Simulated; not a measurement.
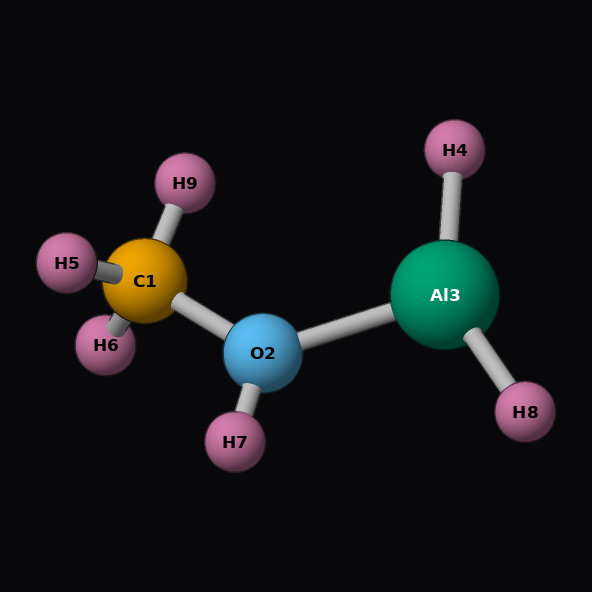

The questions are on Mulliken charges. The species has charge +1 and is a spin singlet. The geometry was computed by an optimisation with PBE0-D4/def2-TZVP. No frequency run is at hand to confirm it as a minimum. Properties computed with RKS PBE0-D4/def2-TZVP.

> Which atom carries the highest charge (most positive or least negative)?

Al3 (0.51 e).

> And the lowest?

O2 (−0.29 e).

List the Mulliken charges.

```tsv
atom	value (e)
C1	−0.23
O2	−0.29
Al3	0.51
H4	0.01
H5	0.20
H6	0.20
H7	0.39
H8	0.02
H9	0.19
```

Mulliken values depend strongly on the basis set and can even reverse the polarity of a bond.

The PBE0-D4/def2-TZVP run behind this (9 atoms in its input) took 23 s (wall time) on 2 threads of Arm Neoverse V1. The host was shared with other jobs. The program was a development build.
